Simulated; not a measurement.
Below: the Lowdin charge (valence less population) of H-capped Ge nanowire along [112].

Level of theory: Kohn-Sham DFT, PBE, PAW (set soft_2), plane waves. Run with cutoff 420 eV, 1×1×1 k-mesh, Gaussian occupations, smearing width 0.025 eV, threads 4, repeats 1×1×1. One k-point samples the zone, so gaps and level spacings can miss the band edges. The program's warnings: xc potential rough in thin density.

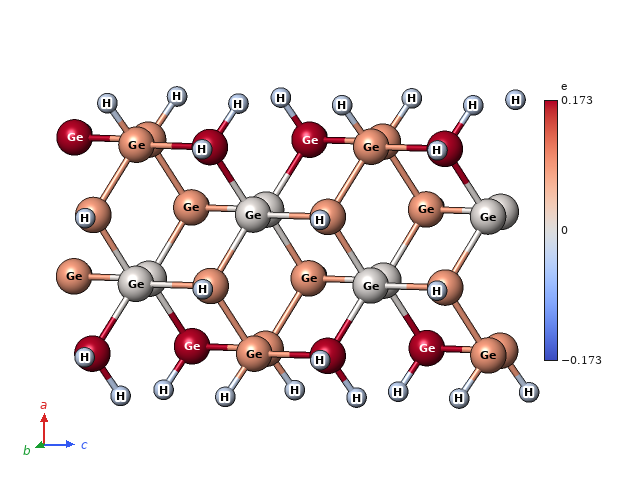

Atoms coloured by Lowdin charge (valence less population). Bonds to atoms that aren't drawn are left out.

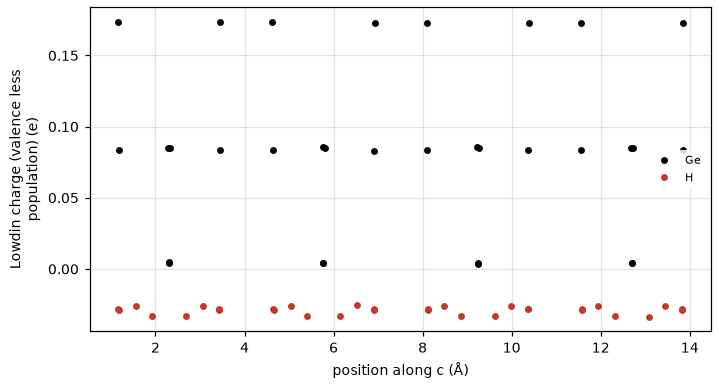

Lowdin charge (valence less population) along the cell.

**Question.** Read off the main features.

Of the Lowdin charge (valence less population) by atom, the largest in size is 0.173 e, on Ge28; means by element: Ge 0.087, H -0.029. Electrons move towards the most electronegative element, H, which turns negative.

These charges lack the spilled electrons, 0.029 e an atom on average. Lowdin charge (valence less population) by element, in e:

| element | atoms | mean | spread (r.m.s.) | least | largest |
| --- | --- | --- | --- | --- | --- |
| Ge | 32 | 0.087 | 0.060 | 0.004 | 0.173 |
| H | 32 | -0.029 | 0.003 | -0.034 | -0.026 |

The atoms farthest from the mean of their element:

```csv
atom,"x, y, z (Å)",Lowdin charge (valence less population) (e)
Ge28,"13.28, 11.63, 4.63",0.173
Ge1,"7.21, 7.52, 3.46",0.173
Ge4,"7.22, 11.63, 1.16",0.173
Ge8,"7.21, 11.61, 8.10",0.173
Ge29,"13.28, 7.51, 6.92",0.173
Ge32,"13.29, 11.61, 11.56",0.173
Ge5,"7.22, 7.52, 10.39",0.173
Ge25,"13.29, 7.53, 13.85",0.173
```

Wall times in the study that this comes from, which may hold more runs than are used here (PBE, GeH, 64 atoms, k-mesh 1×1×1, cutoff 420 eV), all on 4 threads of Arm Neoverse V2, shared host:

| run | runs | wall time |
| --- | --- | --- |
| SCF and DOS | 2 | 40 to 44 s each |
| relaxation of atoms | 1 | 72 s |

[Logs are printed without paths, hosts, clocks, repeated set-up lines and the standing remarks that a program may print on its own settings, such as how far it seeks lower states.]

[Hosts, paths, dates, database ids (printed as entryN), source tags and the programs' standing remarks are cut or masked in the printed files.]
